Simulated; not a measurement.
# λ, α²F and ρ(T) of LiMg in the Bh ordering, part 2 of 4

Each step names its level of theory.

So far. Step 2 (Relaxation): The largest force is now zero by symmetry and the largest stress component 0.046 GPa. Step 3 (Relaxing tightly for phonons): The largest force is now zero by symmetry and the largest stress component 0.0090 GPa, small enough for phonons.

The structure was built from a prototype and need not be the compound's stable phase.

## (4) Lattice stability: q 2×2×1, k 6×6×3

Level of this step: DFT PBEsol, scalar-relativistic, plane waves, PAW.

Couplings are defined for a stable lattice alone, so phonons come first.

input.yaml

```yaml
crystal:
  lattice:
    - [3.1045372305, 2.8385e-06, 0.0]
    - [-1.5522710735, 2.6886066894, 0.0]
    - [0.0, 0.0, 5.0401045859]
  atoms:
    - { symbol: Li, position: [0.3333333333, 0.6666666667, 0.25] }
    - { symbol: Mg, position: [0.6666666667, 0.3333333333, 0.75] }
kpoints:
  mp_grid: { grid: [6, 6, 3] }
hamiltonian:
  xc: pbesol
scf:
  occupations: { method: methfessel_paxton, width: 0.2 }
output:
  eigenvalues: true
phonons:
  method: dfpt
  qmesh: [2, 2, 1]
  temperatures: { t_max: 1000, t_step: 50 }
  qpath:
    path:
      - [[0.0, 0.0, 0.0], [0.5, 0.0, 0.0], [0.33333333, 0.33333333, 0.0], [0.0, 0.0, 0.0], [0.0, 0.0, 0.5], [0.5, 0.0, 0.5], [0.33333333, 0.33333333, 0.5], [0.0, 0.0, 0.5]]
      - [[0.5, 0.0, 0.5], [0.5, 0.0, 0.0]]
      - [[0.33333333, 0.33333333, 0.5], [0.33333333, 0.33333333, 0.0]]
    npoints: 10
```

Command:

```bash
$ dft run input.yaml --threads 4 --pin off --max-ram 8192MiB --backend cpu --events-out ev --progress --plain --runs-dir out
```

Numbers of over 12 decimals in the logs are rounded to 6 here.

Output:

```text
[...]
Crystal: 2 atoms, lattice volume = 42.069 Å³
Basis set: ecut = 420 eV, 833 PW (Γ), exchange–correlation on 48×48×72 points (8 copies of the dense FFT grid, shifted against one another)
Bands: 11, of which v1, the nominal top of the filled ones, is band 7 counted from 1 (6 counted from 0)
Symmetry: 12 space group operations
k-points: 14 of 108 (time reversal used)
[...]
SCF iter   1: F=—  HF=-2115.157638 eV  |F-HF|=—  |Δ(HF+E_count)|=         —  Δρ=1.91e-3  dr2=8.93e-4  ethr=1.77e-3  ⟨swp⟩=5.0  Hψ=847  notcnv=0
[...]
SCF iter   8: F=-2115.156311 eV  HF=-2115.156311 eV  |F-HF|=1.36e-12  |Δ(HF+E_count)|=  7.28e-12  S|Δr|=    0.00e0  Δρ=2.04e-8  dr2=1.89e-13  ethr=1.00e-12  ⟨swp⟩=4.8  Hψ=510  notcnv=0
SCF 1 converged in 8 iterations: F = -2115.156311 eV  dr2 = 1.89e-13
[...]
phonons: the bands overlap, so this run is a metal and interpolates without the dipole-dipole term. If the crystal is really an insulator or semiconductor, its LO-TO splitting is missing
NSCF: frozen V_eff on 14 k-points
[...]
DFPT response loops at q = (0, 0, 0) (fractional): preconditioner auto → Kerker (q_TF=auto, 2.243 Å⁻¹) (partly filled bands, converged f_vac=0.000); β = 1.00, the filter's whole step (`scf.mixing.beta` (0.50) is not read by the response loops under this deck's `scf.mixing.preconditioner`; to damp them name `kerker` or `kerker_dos`, under which they read `scf.mixing.beta`, and type it under 1.00, their step now; both keys bind the ground state too); Broyden in place of MSR1
[...]
SCF converged after 8 iterations
Stability not checked: this state was not tested for a lower state beside it, because cold or Methfessel-Paxton smearing, or corrected tetrahedra, fill the levels in a way that the test cannot read (fill_not_monotonic; see scf.lower_state_search)
Free energy (F): -2115.156311 eV
[...]
Internal energy: -2115.149729 eV  (E = F + TS)
E sigma→0 (E₀):  -2115.154666 eV
Entropy (-TS):   -0.006582 eV (-3.291 meV/atom)
Fermi energy:    3.865511 eV
[...]
--- Band table (eV; the first three rows and the last of 14) ---
  k-point 0: bands = [... 3 lower, -38.9316, -38.9316, -2.2153, 2.6820, 4.6699, 15.1277, 15.1277, 16.9067]
  k-point 1: bands = [... 3 lower, -38.9316, -38.9316, -1.8846, 0.9424, 7.7327, 13.0490, 15.6881, 15.6881]
  k-point 2: bands = [... 3 lower, -38.9400, -38.9337, -1.6694, 3.2254, 5.0140, 11.1867, 13.3753, 15.0118]
  k-point 13: bands = [... 3 lower, -38.9551, -38.9448, 4.2556, 4.3423, 4.7917, 6.4353, 6.9874, 8.3621]
--- Phonons (Γ-DFPT): 4 representative perturbations + reference (Σ response iterations 12) ---
  ASR residual: 2.621e-5 → 0.000e0 eV/Å²; symmetrization residual: 7.848e-7 eV/Å²
  ASR residual per site (eV/Å²): 2.62e-6 2.62e-5
  Γ frequencies (cm⁻¹): 0.00 0.00 0.00 146.41 146.41 313.20
--- Phonons (arbitrary-q DFPT): 2 irreducible q on the 2×2×1 mesh ---
  q = [0.0000, 0.0000, 0.0000] (star 1, of the zone-centre solve; hermiticity 4.03e-7, symmetrization 2.01e-7): -0.00 0.00 0.00 146.41 146.41 313.20
  q = [0.0000, -0.5000, 0.0000] (star 3, 6 solved perturbations in 212 linear systems a pass and spin channel, the states on 40 of 108 k-point pairs; hermiticity 3.57e-7, symmetrization 2.99e-8): 115.22 130.64 226.05 263.54 296.29 302.29
  sum rule: each row above includes the acoustic sum rule's correction from the zone centre's row sums; it moved no ω² by more than (0.54 cm⁻¹)²
  mesh force constants: q→R imaginary residual 7.59e-18; ASR residual 2.621e-5 → 0.000e0 eV/Å²; symmetrization residual 3.109e-15 eV/Å²
  interpolated dispersion: 93 rows × 6 modes
  density of states and harmonic sums: on the 24×24×12 q-mesh, interpolated from the force constants of a 2×2×1 supercell (no non-analytic term)
  largest difference from the sums on the solved wave vectors: F 1.13e-1 eV, S 1.77e-4 and C_V 6.46e-5 eV/K
  zero-point energy: 0.076520 eV/cell   skipped modes (ω ≤ 0): 3   left out of the sums: 7.23e-5 of the cell's modes: C_V's classical limit lies that fraction below 3 k_B per atom; for a crystal, a wire or a layer, F and S can be off by more, and a phonons.interpolated_qmesh denser along its periods is the remedy for the sampling
```

Run time: 3.6 s. Hardware: 4 threads of Arm Neoverse V2, shared host; peak memory 0.39 GiB.

Reading the cycles: dr2 is the Hartree energy of the density residual (eV), the measure of convergence; HF is the Harris–Foulkes estimate of the energy, which meets the free energy F at convergence.

This step gave:

```
zero point energy                                                              : 0.07652 eV/cell
share of imaginary modes in the plain interpolation between solved wavevectors : 0
highest frequency, solved or plainly interpolated                              : 313.2 cm⁻¹
Debye temperature (second moment)                                              : 403 K
```

Solved on the 2×2×1 mesh alone; all other wavevectors are interpolated, and an axis with one point has no dispersion of its own. The phonon branches at the labelled points (cm⁻¹):

| point | branch 1 | branch 2 | branch 3 | branch 4 | branch 5 | branch 6 |
| --- | --- | --- | --- | --- | --- | --- |
| Γ | 0 | 0 | 0 | 146 | 146 | 313 |
| M | 115 | 131 | 226 | 264 | 296 | 302 |
| K | 147 | 213 | 231 | 266 | 281 | 290 |
| Γ | 0 | 0 | 0 | 146 | 146 | 313 |
| A | 69 | 69 | 129 | 129 | 148 | 276 |
| L | 147 | 162 | 196 | 264 | 289 | 302 |
| H | 147 | 231 | 231 | 266 | 266 | 290 |
| A | 69 | 69 | 129 | 129 | 148 | 276 |
| jump to L | 147 | 162 | 196 | 264 | 289 | 302 |
| M | 115 | 131 | 226 | 264 | 296 | 302 |
| jump to H | 147 | 231 | 231 | 266 | 266 | 290 |
| K | 147 | 213 | 231 | 266 | 281 | 290 |

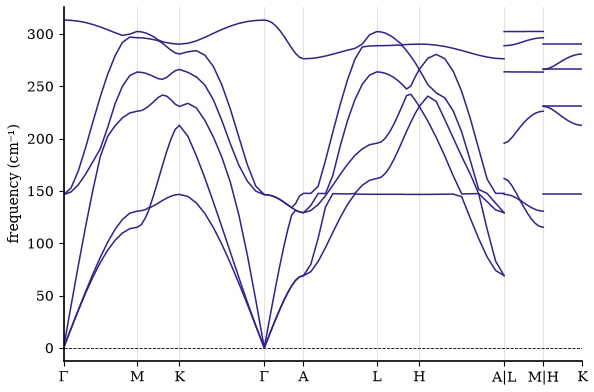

Phonon branches along the path.

Lowest modes at the softest wavevector of the mesh. The modes at q = (0.000, 0.500, 0.000) (shares of kinetic energy by element, %):

| mode | frequency (cm⁻¹) | Li % | Mg % |
| --- | --- | --- | --- |
| 1 | 115.2 | 34 | 66 |
| 2 | 130.6 | 6 | 94 |
| 3 | 226.1 | 66 | 34 |
| 4 | 263.5 | 0 | 100 |
| 5 | 296.3 | 94 | 6 |
| 6 | 302.3 | 100 | 0 |

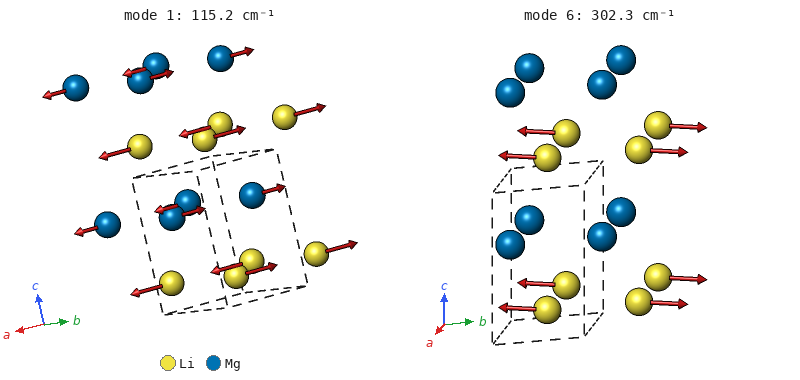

Displacement patterns of modes 1 and 6 at q = (0.000, 0.500, 0.000); arrows are exaggerated. 2×2×2 cells are drawn.

Among the solved wavevectors the lowest mode, translations apart, is 115 cm⁻¹, so these are real on this k mesh.

## (5) Coupling and resistivity: q 2×2×1, k 6×6×3, scattering 12×12×8

A first run on coarse meshes.

Changes to input.yaml since step 4:

```diff
@@ -26 +26,5 @@
     npoints: 10
+  electrical_resistivity:
+    mesh: [12, 12, 8]
+    temperatures: [20.0, 50.0, 77.0, 100.0, 150.0, 200.0, 300.0, 400.0, 600.0, 800.0]
+  electron_occupations: "off"
```

Output:

```text
[...]
Crystal: 2 atoms, lattice volume = 42.069 Å³
Basis set: ecut = 420 eV, 833 PW (Γ), exchange–correlation on 48×48×72 points (8 copies of the dense FFT grid, shifted against one another)
Bands: 11, of which v1, the nominal top of the filled ones, is band 7 counted from 1 (6 counted from 0)
Symmetry: 12 space group operations
k-points: 14 of 108 (time reversal used)
[...]
SCF iter   1: F=—  HF=-2115.157638 eV  |F-HF|=—  |Δ(HF+E_count)|=         —  Δρ=1.91e-3  dr2=8.93e-4  ethr=1.77e-3  ⟨swp⟩=5.0  Hψ=847  notcnv=0
[...]
SCF iter   8: F=-2115.156311 eV  HF=-2115.156311 eV  |F-HF|=1.36e-12  |Δ(HF+E_count)|=  7.28e-12  S|Δr|=    0.00e0  Δρ=2.04e-8  dr2=1.89e-13  ethr=1.00e-12  ⟨swp⟩=4.8  Hψ=510  notcnv=0
SCF 1 converged in 8 iterations: F = -2115.156311 eV  dr2 = 1.89e-13
[...]
SCF iter   1: F=—  HF=-2115.157638 eV  |F-HF|=—  |Δ(HF+E_count)|=         —  Δρ=1.91e-3  dr2=8.93e-4  ethr=1.77e-3  ⟨swp⟩=5.0  Hψ=847  notcnv=0
[...]
SCF iter   8: F=-2115.156311 eV  HF=-2115.156311 eV  |F-HF|=9.09e-13  |Δ(HF+E_count)|=  7.28e-12  S|Δr|=    0.00e0  Δρ=2.06e-8  dr2=2.07e-13  ethr=1.00e-12  ⟨swp⟩=2.4  Hψ=307  notcnv=0
SCF 2 converged in 8 iterations: F = -2115.156311 eV  dr2 = 2.07e-13
[...]
SCF converged after 8 iterations
[...]
Free energy (F): -2115.156311 eV
[...]
Internal energy: -2115.149729 eV  (E = F + TS)
E sigma→0 (E₀):  -2115.154666 eV
Entropy (-TS):   -0.006582 eV (-3.291 meV/atom)
Fermi energy:    3.865511 eV
[...]
--- Band table (eV; the first three rows and the last of 14) ---
  k-point 0: bands = [... 3 lower, -38.9316, -38.9316, -2.2153, 2.6820, 4.6699, 15.1277, 15.1277, 16.9067]
  k-point 1: bands = [... 3 lower, -38.9316, -38.9316, -1.8846, 0.9424, 7.7327, 13.0490, 15.6881, 15.6881]
  k-point 2: bands = [... 3 lower, -38.9400, -38.9337, -1.6694, 3.2254, 5.0140, 11.1867, 13.3753, 15.0118]
  k-point 13: bands = [... 3 lower, -38.9551, -38.9448, 4.2556, 4.3423, 4.7917, 6.4353, 6.9874, 8.3621]
[...]
ASR residual: 2.541e-5 → 0.000e0 eV/Å²; symmetrization residual: 1.293e-7 eV/Å²
  ASR residual per site (eV/Å²): 3.28e-6 2.54e-5
  Γ frequencies (cm⁻¹): 0.00 0.00 0.00 146.41 146.41 313.20
--- Phonons (arbitrary-q DFPT): 2 irreducible q on the 2×2×1 mesh ---
[...]
interpolated dispersion: 93 rows × 6 modes
[...]
--- Electrical resistivity: potentials and phonons of a 2×2×1 supercell ---
  scattering by harmonic phonons alone, with no dipole-dipole term; scattering by other electrons, impurities, surfaces and spin disorder is left out, and so is spin–orbit coupling
  the resistivity is that of a variational response, whose dependence on the energy is improved iteratively
  at the Fermi level of each mesh (of a tensor a third of its trace):
           mesh   spin    states/(eV spin)  plasma energy (eV)         λ      λ_tr    ħω_log (meV)
        12×12×8                     0.4537              6.4716    0.4162    0.3748          18.652
          6×6×4                     0.3329              5.1871    0.2861    0.2699          20.881
  resistivity on the deck's mesh, µΩ·cm:
     T (K)       trace/3  mesh converged            xx            yy            zz    lowest order   relaxation time
     20.00     7.4365e-3              no     8.2717e-3     8.2716e-3     5.7661e-3       2.6901e-2         1.0456e-2
     50.00     3.2512e-1              no     3.2825e-1     3.2825e-1     3.1887e-1       4.8415e-1         3.6935e-1
     77.00      1.0706e0              no      1.0516e0      1.0516e0      1.1087e0        1.3384e0          1.1852e0
    100.00      1.9100e0              no      1.8593e0      1.8593e0      2.0113e0        2.2191e0          2.0969e0
    150.00      3.9290e0              no      3.7861e0      3.7861e0      4.2149e0        4.2476e0          4.2895e0
    200.00      5.9323e0              no      5.6869e0      5.6868e0      6.4232e0        6.2544e0          6.4680e0
    300.00      9.7494e0              no      9.3061e0      9.3061e0      1.0636e1        1.0135e1          1.0625e1
    400.00      1.3430e1              no      1.2802e1      1.2802e1      1.4687e1        1.3920e1          1.4639e1
    600.00      2.0644e1              no      1.9661e1      1.9661e1      2.2611e1        2.1389e1          2.2523e1
    800.00      2.7746e1              no      2.6403e1      2.6403e1      3.0432e1        2.8782e1          3.0317e1
  mean free path at 20 K (of a tensor a third of its trace): 33770 nm by what each carries, 15552 by the Fermi surface alone
[...]
Hall coefficient in a weak field at 200 K (a third of the trace): -5.060e-11 m³/C (as a tensor it moves by 46.7 % between the two finest meshes); by each state's relaxation time: -5.708e-11 m³/C; by a constant relaxation time: -1.011e-10 m³/C
[...]
the resistivity times a path that all electrons share, by the Fermi surface of the deck's mesh alone (a third of the trace): 1.096e-15 Ω·m²
  not converged in the mesh (λ; λ_tr; the resistivity at 20 K by 56.75 %; the resistivity at 50 K by 18.67 %; the resistivity at 77 K by 8.09 %; the resistivity at 100 K by 11.24 %; the resistivity at 150 K by 14.30 %; the resistivity at 200 K by 15.41 %; the resistivity at 300 K by 16.13 %; the resistivity at 400 K by 16.50 %; the resistivity at 600 K by 17.12 %; the resistivity at 800 K by 17.37 %): between neighbo [...]
  vibrations of 4 cells: unjudged by the run; compare a larger repeat
  the changes of the potential over all sites missed a rigid shift's by 0.00 % (the site terms' by 0.02 %)
  between the force constants' wavevectors the phonons are obtained by Fourier interpolation alone: phonons.electron_occupations is off
```

Run time: 15 s. Hardware: 4 threads; peak memory 0.49 GiB; 52 s of CPU time.

Numbers from this step:

```yaml
resistivity_at_300_k: 9.749 μΩ cm, mean of the axes
coupling_constant_lambda: 0.4162
density_of_states_at_the_fermi_level: 0.4537 states/eV a spin and cell
log_mean_phonon_energy_omega_log: 18.65 meV
transport_coupling_constant_lambda_tr: 0.3912, 0.3912, 0.3421 (xx, yy, zz)
drude_plasma_energy: 6.737, 6.737, 5.906 eV (xx, yy, zz)
resistivity_times_mean_free_path: 9.889, 9.889, 13.12 × 10⁻¹⁶ Ω m² (xx, yy, zz)
second_moment_phonon_energy_omega: 22.98 meV, from the broadened α²F curve
coupling_lambda_by_branch: 0.0977, 0.0926, 0.0699, 0.0657, 0.0527, 0.0376 (branches by rank of frequency)
```

Resistivity, by row:

| T (K) | ρ_xx (μΩ cm) | ρ_yy | ρ_zz | ρ by Ziman's lowest order, mean | ρ by relaxation times, mean | within 2 % of the coarser mesh |
| --- | --- | --- | --- | --- | --- | --- |
| 20 | 0.008272 | 0.008272 | 0.005766 | 0.0269 | 0.01046 | no |
| 50 | 0.3283 | 0.3283 | 0.3189 | 0.4842 | 0.3694 | no |
| 77 | 1.052 | 1.052 | 1.109 | 1.338 | 1.185 | no |
| 100 | 1.859 | 1.859 | 2.011 | 2.219 | 2.097 | no |
| 150 | 3.786 | 3.786 | 4.215 | 4.248 | 4.289 | no |
| 200 | 5.687 | 5.687 | 6.423 | 6.254 | 6.468 | no |
| 300 | 9.306 | 9.306 | 10.64 | 10.13 | 10.62 | no |
| 400 | 12.8 | 12.8 | 14.69 | 13.92 | 14.64 | no |
| 600 | 19.66 | 19.66 | 22.61 | 21.39 | 22.52 | no |
| 800 | 26.4 | 26.4 | 30.43 | 28.78 | 30.32 | no |

By its own test the run is not converged in the mesh. λ = 0.416 and 9.75 μΩ cm at 300 K. The run's own test puts 16 % between its two finest meshes on the component of the resistivity at 300 K that moves most, so it is not converged. By the run's own test λ moves by 31 % between its two finest scattering meshes.

## (6) Resistivity: q 3×3×1, k 9×9×4, scattering 12×12×8

The next rung changes the q mesh, which sets the reach of the force constants and couplings; the k mesh of the density and its response.

Changes to input.yaml since step 5:

```diff
@@ -9,3 +9,3 @@
 kpoints:
-  mp_grid: { grid: [6, 6, 3] }
+  mp_grid: { grid: [9, 9, 4] }
 hamiltonian:
@@ -18,3 +18,3 @@
   method: dfpt
-  qmesh: [2, 2, 1]
+  qmesh: [3, 3, 1]
   temperatures: { t_max: 1000, t_step: 50 }
@@ -29,2 +29 @@
     temperatures: [20.0, 50.0, 77.0, 100.0, 150.0, 200.0, 300.0, 400.0, 600.0, 800.0]
-  electron_occupations: "off"
```

Output:

```text
[...]
Crystal: 2 atoms, lattice volume = 42.069 Å³
Basis set: ecut = 420 eV, 833 PW (Γ), exchange–correlation on 48×48×72 points (8 copies of the dense FFT grid, shifted against one another)
Bands: 11, of which v1, the nominal top of the filled ones, is band 7 counted from 1 (6 counted from 0)
Symmetry: 12 space group operations
k-points: 36 of 324 (time reversal used)
[...]
400.00      1.3089e1              no      1.2584e1      1.2584e1      1.4100e1        1.3609e1          1.4082e1
    600.00      2.0121e1              no      1.9324e1      1.9324e1      2.1715e1        2.0912e1          2.1672e1
    800.00      2.7032e1              no      2.5938e1      2.5938e1      2.9220e1        2.8131e1          2.9164e1
[...]
vibrations of 9 cells: unjudged by the run; compare a larger repeat
[...]
[key lines of the parts left out:]
SCF converged after 8 iterations
Free energy (F): -2115.132548 eV
Fermi energy:    3.579049 eV
```

Elapsed: 30 s, on 4 threads; peak memory 0.57 GiB; 1.9 min of CPU time.

Numbers from this step:

```
zero point energy                                 : 0.07716 eV/cell
highest frequency, solved or plainly interpolated : 318.2 cm⁻¹
Debye temperature (second moment)                 : 406 K
resistivity at 300 K                              : 9.496 μΩ cm, mean of the axes
coupling constant λ                               : 0.4031
density of states at the Fermi level              : 0.4545 states/eV a spin and cell
log mean phonon energy ħω_log                     : 18.74 meV
transport coupling constant λ_tr                  : 0.3856, 0.3856, 0.3298 (xx, yy, zz)
Drude plasma energy                               : 6.732, 6.732, 5.911 eV (xx, yy, zz)
resistivity times mean free path                  : 9.894, 9.894, 13.11 × 10⁻¹⁶ Ω m² (xx, yy, zz)
second-moment phonon energy ħω₂                   : 23.1 meV, from the broadened α²F curve
coupling λ by branch                              : 0.0977, 0.09, 0.0683, 0.0629, 0.0439, 0.0402 (branches by rank of frequency)
```

Phonon-limited, linearised Boltzmann equation on a 12x12x8 mesh. The resistivity by temperature; values in μΩ cm:

```
temperature (K)  along x  along z
             20  0.00711  0.00476
             50    0.311    0.291
             77     1.02     1.04
            100     1.81     1.90
            150     3.71     4.02
            200     5.58     6.15
            300     9.14     10.2
            400     12.6     14.1
            600     19.3     21.7
            800     25.9     29.2
```

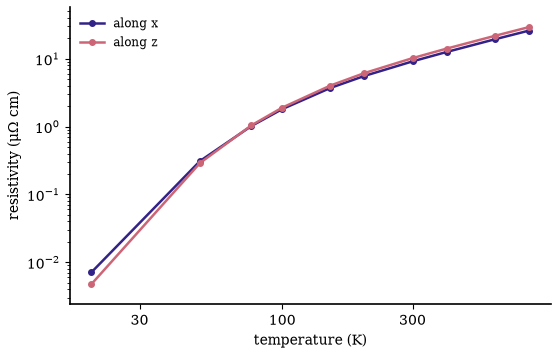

Resistivity, plotted against temperature.

Some states were left unconverged by the eigensolver. By its own test the run is not converged in the mesh. λ = 0.403 and 9.50 μΩ cm at 300 K, against 0.416 and 9.75 in the run with q 2×2×1, k 6×6×3, scattering 12×12×8 (-3.1 % and -2.6 %). The run's own test puts 15 % between its two finest meshes on the component of the resistivity at 300 K that moves most, more than that change; on the next coarser mesh the mean ρ changes by -3.4 % between the two runs, against -2.6 % on the finest. By the run's own test λ moves by 32 % between its two finest scattering meshes.

(Part 2 of 4 ends here.)

[Logs are printed without paths, hosts, clocks, repeated set-up lines and the standing remarks that a program may print on its own settings, such as how far it seeks lower states.]

[Hosts, paths, dates, database ids (printed as entryN), source tags and the programs' standing remarks are cut or masked in the printed files.]
